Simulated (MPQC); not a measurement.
# triplet SiCl2: a chain of runs

Aim: the energy (triplet SiCl2, UB3LYP/STO-3G), then a single-point energy (singlet SiCl2, B3LYP/cc-pVDZ), then a single-point energy (triplet SiCl2, UB3LYP/cc-pVDZ), then a single-point energy (singlet SiCl2, B3LYP/cc-pVTZ), then a single-point energy (triplet SiCl2, UB3LYP/cc-pVTZ) of Cl2Si. 

Program for the calculation: MPQC 2.3.1.

2 further runs of the same task are left out: 1 that didn't finish, 1 set aside as unsound or not needed.

## (1) The structure to begin with

The species is SiCl2 (3 atoms), meant as a triplet with charge 0. As SMILES of the parent species, `Cl[Si]Cl`. The coordinates come from a GFN2-xTB relaxation. That shape belongs to the parent species and isn't relaxed for this state.

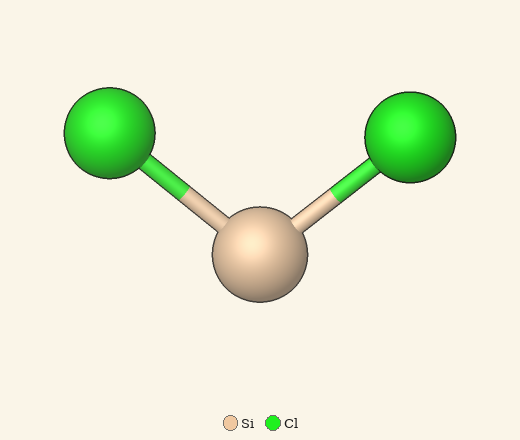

Viewed from a chosen angle; silicon light orange, chlorine green.

## (2) The energy at UB3LYP/STO-3G (run 1)

Contents of mol.in:

```
molecule<Molecule>: (
    symmetry = c1
    unit = angstrom
    { atoms geometry } = {
        Si [ 0.005140    -0.006950    -0.869340 ]
        Cl [ 1.581630    -0.018940     0.444080 ]
        Cl [ -1.586770     0.025890     0.425270 ]
    }
)
basis<GaussianBasisSet>: (
    name = "STO-3G"
    molecule = $:molecule
    basisdir = "."
    puream = yes
)
mpqc: (
    checkpoint = no
    savestate = no
    restart = no
    do_energy = yes
    do_gradient = no
    optimize = no
    mole<UKS>: (
        molecule = $:molecule
        basis = $:basis
        total_charge = 0
        multiplicity = 3
        memory = 1000000000
        print_evals = yes
        print_npa = yes
        maxiter = 70
        value_accuracy = 1e-08
        functional<StdDenFunctional>: ( name = "B3LYP" )
        integrator<RadialAngularIntegrator>: ( grid = fine )
        guess_wavefunction<HSOSHF>: (
            molecule = $:molecule
            total_charge = 0
            multiplicity = 3
            memory = 1000000000
            value_accuracy = 1e-3
            basis<GaussianBasisSet>: (
                name = "STO-3G"
                molecule = $:molecule
            )
            guess_wavefunction<ExtendedHuckelWfn>: (
                molecule = $:molecule
                total_charge = 0
                multiplicity = 3
                basis<GaussianBasisSet>: (
                    name = "STO-3G"
                    molecule = $:molecule
                )
            )
        )
    )
)
```

The basis set STO-3G is read from a file made from the Basis Set Exchange's data (not shown).

Run with:

```bash
$ mpqc mol.in > mol.out
```

Standard output, shortened:

```text
MPQC: Massively Parallel Quantum Chemistry
[...]
      HSOSSCF::init: total charge = 0
[...]
      iter     1 energy = -1176.7785421020 delta = 5.17058e-01
[...]
  Integrated electron density error = 0.000053011095
  iter     1 energy = -1195.1773723031 delta = 5.73520e-01
  Integrated electron density error = -0.000134481703
  iter     2 energy = -1196.1674248143 delta = 1.35071e-01
[...]
  Integrated electron density error = -0.000007277226
  iter    36 energy = -1196.4587582080 delta = 2.69176e-08
  Integrated electron density error = -0.000007277227
  iter    37 energy = -1196.4587582091 delta = 1.65333e-08
  Integrated electron density error = -0.000007277226
  iter    38 energy = -1196.4587582079 delta = 1.31281e-08
  Integrated electron density error = -0.000007277226
  iter    39 energy = -1196.4587582084 delta = 1.06037e-08
[...]
  <S^2>      = 2.001067
  total scf energy = -1196.4587582084
Value of the MolecularEnergy: -1196.4587582084
[...]
        symmetry = c1
[...]
        nbasis = 27
[...]
      nalpha = 25
      nbeta = 23
[...]
```

Run time: 8.1 s. Hardware: 1 thread of Arm Neoverse N1, shared host; peak memory 0.31 GiB.

## (3) The singlet: the energy at B3LYP/cc-pVDZ (run 2)

Contents of mol.in:

```
molecule<Molecule>: (
    symmetry = c1
    unit = angstrom
    { atoms geometry } = {
        Si [ 0.005140    -0.006950    -0.869340 ]
        Cl [ 1.581630    -0.018940     0.444080 ]
        Cl [ -1.586770     0.025890     0.425270 ]
    }
)
basis<GaussianBasisSet>: (
    name = "cc-pVDZ"
    molecule = $:molecule
    basisdir = "."
    puream = yes
)
mpqc: (
    checkpoint = no
    savestate = no
    restart = no
    do_energy = yes
    do_gradient = no
    optimize = no
    mole<CLKS>: (
        molecule = $:molecule
        basis = $:basis
        total_charge = 0
        memory = 1000000000
        print_evals = yes
        print_npa = yes
        maxiter = 70
        value_accuracy = 1e-08
        functional<StdDenFunctional>: ( name = "B3LYP" )
        integrator<RadialAngularIntegrator>: ( grid = fine )
        guess_wavefunction<CLHF>: (
            molecule = $:molecule
            total_charge = 0
            memory = 1000000000
            value_accuracy = 1e-3
            basis<GaussianBasisSet>: (
                name = "STO-3G"
                molecule = $:molecule
            )
        )
    )
)
```

The basis set cc-pVDZ is read from a file made from the Basis Set Exchange's data (not shown).

Run with:

```bash
$ mpqc mol.in > mol.out
```

Standard output, shortened:

```text
MPQC: Massively Parallel Quantum Chemistry
[...]
      CLSCF::init: total charge = 0
[...]
      nbasis = 27
[...]
      iter     1 energy = -1194.0905946220 delta = 5.25698e-01
[...]
  Integrated electron density error = 0.000353520829
  iter     1 energy = -1209.5479629320 delta = 2.92832e-01
  Integrated electron density error = 0.000896936510
  iter     2 energy = -1209.9051539062 delta = 1.17711e-01
[...]
  Integrated electron density error = 0.000000912072
  iter    10 energy = -1210.0084725457 delta = 9.00049e-07
  Integrated electron density error = 0.000000912068
  iter    11 energy = -1210.0084725457 delta = 2.43720e-07
  Integrated electron density error = 0.000000912067
  iter    12 energy = -1210.0084725457 delta = 4.48134e-08
  Integrated electron density error = 0.000000912067
  iter    13 energy = -1210.0084725457 delta = 1.26176e-08
[...]
  LUMO is    25   A =  -0.105897
  total scf energy = -1210.0084725457
Value of the MolecularEnergy: -1210.0084725457
[...]
        symmetry = c1
[...]
```

Run time: 30 s. Hardware: 1 thread of Arm Neoverse N1, shared host; peak memory 0.31 GiB.

## (4) A single-point energy at UB3LYP/cc-pVDZ (run 3)

Edit mol.in of step 3 so:

```diff
@@ -22,3 +22,3 @@
     optimize = no
-    mole<CLKS>: (
+    mole<UKS>: (
         molecule = $:molecule
@@ -26,2 +26,3 @@
         total_charge = 0
+        multiplicity = 3
         memory = 1000000000
@@ -33,5 +34,6 @@
         integrator<RadialAngularIntegrator>: ( grid = fine )
-        guess_wavefunction<CLHF>: (
+        guess_wavefunction<HSOSHF>: (
             molecule = $:molecule
             total_charge = 0
+            multiplicity = 3
             memory = 1000000000
@@ -42,2 +44,11 @@
             )
+            guess_wavefunction<ExtendedHuckelWfn>: (
+                molecule = $:molecule
+                total_charge = 0
+                multiplicity = 3
+                basis<GaussianBasisSet>: (
+                    name = "STO-3G"
+                    molecule = $:molecule
+                )
+            )
         )
```

The basis set cc-pVDZ is read from a file made from the Basis Set Exchange's data (not shown).

Run with:

```bash
$ mpqc mol.in > mol.out
```

Standard output, shortened:

```text
MPQC: Massively Parallel Quantum Chemistry
[...]
      HSOSSCF::init: total charge = 0
[...]
      iter     1 energy = -1176.7785421020 delta = 5.17058e-01
[...]
  Integrated electron density error = 0.000319450916
  iter     1 energy = -1209.4506282079 delta = 2.91117e-01
  Integrated electron density error = 0.000700564609
  iter     2 energy = -1209.8826398154 delta = 8.99311e-02
[...]
  Integrated electron density error = 0.000001049827
  iter    24 energy = -1209.9172776862 delta = 7.21281e-08
  Integrated electron density error = 0.000001049828
  iter    25 energy = -1209.9172776862 delta = 4.06256e-08
  Integrated electron density error = 0.000001049828
  iter    26 energy = -1209.9172776862 delta = 2.33204e-08
  Integrated electron density error = 0.000001049829
  iter    27 energy = -1209.9172776862 delta = 1.32540e-08
[...]
  <S^2>      = 2.002429
  total scf energy = -1209.9172776862
Value of the MolecularEnergy: -1209.9172776862
[...]
        symmetry = c1
[...]
        nbasis = 54
[...]
      nalpha = 25
      nbeta = 23
[...]
```

Wall time 74 s (1 thread of Arm Neoverse N1, shared host); peak memory 0.31 GiB.

Run 4 isn't shown in full; the table further down has it.

## (5) The energy at UB3LYP/cc-pVTZ (run 5)

Edit mol.in of step 4 so:

```diff
@@ -10,3 +10,3 @@
 basis<GaussianBasisSet>: (
-    name = "cc-pVDZ"
+    name = "cc-pVTZ"
     molecule = $:molecule
```

The basis set cc-pVTZ is read from a file made from the Basis Set Exchange's data (not shown).

Run with:

```bash
$ mpqc mol.in > mol.out
```

Standard output, shortened:

```text
MPQC: Massively Parallel Quantum Chemistry
[...]
      HSOSSCF::init: total charge = 0
[...]
      iter     1 energy = -1176.7785421020 delta = 5.17058e-01
[...]
  Integrated electron density error = 0.000166993087
  iter     1 energy = -1209.2113613979 delta = 1.82784e-01
  Integrated electron density error = 0.000548313936
  iter     2 energy = -1209.9287527557 delta = 7.07277e-02
[...]
  Integrated electron density error = -0.000008102515
  iter    24 energy = -1209.9686105830 delta = 4.99978e-08
  Integrated electron density error = -0.000008102516
  iter    25 energy = -1209.9686105831 delta = 2.72132e-08
  Integrated electron density error = -0.000008102516
  iter    26 energy = -1209.9686105831 delta = 1.62183e-08
  Integrated electron density error = -0.000008102516
  iter    27 energy = -1209.9686105831 delta = 1.03148e-08
[...]
  <S^2>      = 2.002999
  total scf energy = -1209.9686105831
Value of the MolecularEnergy: -1209.9686105831
[...]
        symmetry = c1
[...]
        nbasis = 102
[...]
      nalpha = 25
      nbeta = 23
[...]
```

Wall time 5.1 min (1 thread of Arm Neoverse N1, shared host); peak memory 0.52 GiB.

## (6) The series

```
run           level            starting guess  partner   energy (Eh)   ⟨S²⟩  wall time
  1   UB3LYP/STO-3G  ROHF/STO-3G from Hueckel  triplet  -1196.458758  2.001      8.1 s
  2   B3LYP/cc-pVDZ                    STO-3G     base  -1210.008473      –       30 s
  3  UB3LYP/cc-pVDZ  ROHF/STO-3G from Hueckel  triplet  -1209.917278  2.002       74 s
  4   B3LYP/cc-pVTZ                    STO-3G     base  -1210.059318      –    2.2 min
  5  UB3LYP/cc-pVTZ  ROHF/STO-3G from Hueckel  triplet  -1209.968611  2.003    5.1 min
```

## (7) Results

| quantity | value |
| --- | --- |
| run 5, UB3LYP/cc-pVTZ: total energy | -1209.96861 Eh |
| run 5, UB3LYP/cc-pVTZ: ⟨S²⟩ | 2.003 |
| vertical energy of the triplet above the singlet, B3LYP/cc-pVDZ | 2.482 eV |
| vertical energy of the triplet above the singlet, B3LYP/cc-pVTZ | 2.468 eV |

**Reading.** At B3LYP/cc-pVDZ: at this shape the triplet lies 2.48 eV (239 kJ/mol) above the singlet. At B3LYP/cc-pVTZ: at this shape the triplet lies 2.47 eV (57 kcal/mol) above the singlet. In run 1 the basis is minimal, so the values are rough. All runs together took 9.2 min, the longest 5.1 min.
